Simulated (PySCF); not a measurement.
# C₅H₇F₃S (SMILES CCC[C@]1(F)SC1(F)F): what the fields show

```xyz
16

C     1.5262   -0.3791    0.7866
C     1.2984    0.1649   -0.6179
C    -0.0573    0.8652   -0.7724
C    -1.2004   -0.1000   -0.5990
F    -1.1079   -1.1924   -1.3964
S    -2.9014    0.5598   -0.4352
C    -1.8544   -0.3324    0.7145
F    -1.4153    0.3268    1.7968
F    -2.2082   -1.5603    1.0975
H     1.4063    0.4062    1.5293
H     2.5331   -0.7791    0.8698
H     0.8294   -1.1813    1.0167
H     2.0746    0.8929   -0.8575
H     1.3652   -0.6472   -1.3439
H    -0.1305    1.3060   -1.7689
H    -0.1654    1.6588   -0.0315
```

Geometry: GFN2-xTB.

The calculation used PBE0/pcSseg-1, SCF density, gas phase, non-relativistic in PySCF 2.14.0.

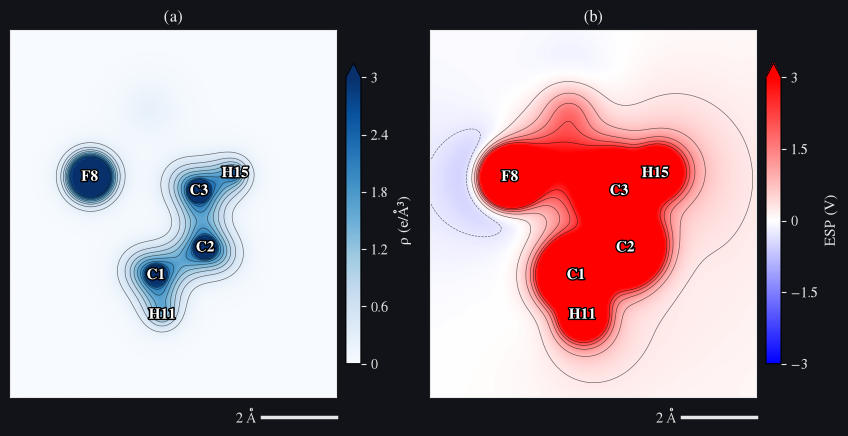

Figure 1. (a) electron density; (b) electrostatic potential on the plane of atoms C2, C3 and H15.

Question: Read the bonding off the picture.

Answer: Atoms in the plane: C, F and H.
C–H (1.09 Å): ρ is about 2 e/Å³ halfway.
C–C (1.53 Å): the density is about 1.6 e/Å³ at the midpoint.
In this plane, outside the dense part of the molecule, the potential is most negative (−0.5 V) near F8.

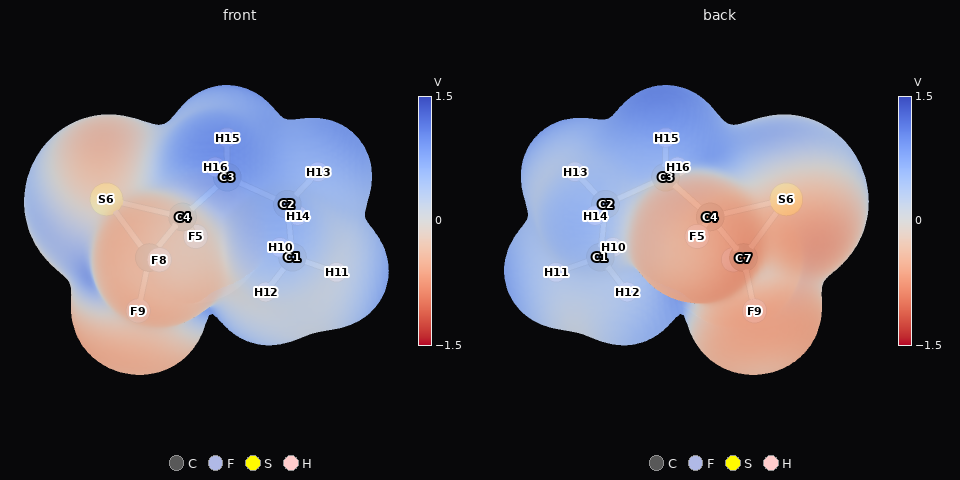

Figure 2. The molecular electrostatic potential painted on the density surface at 0.002 e/bohr³, seen from the front and from behind; the colour scale runs from red (negative) to blue (positive).

Question: Describe the electrostatic potential map.

Answer: The most negative region (about −0.8 V) lies over F5 and S6, the most positive (about +1.0 V) over H15 and H16.

Question: How polar is the molecule by this calculation?

Answer: Its dipole moment is 2.35 D.

Run time: a run of the PBE0/pcSseg-1 NMR shielding calculation behind this (16 atoms in its input) took 32 s of wall time on one thread of Arm Neoverse V2, with a peak memory of 1 GiB. The host was shared with other jobs, which can slow a run.
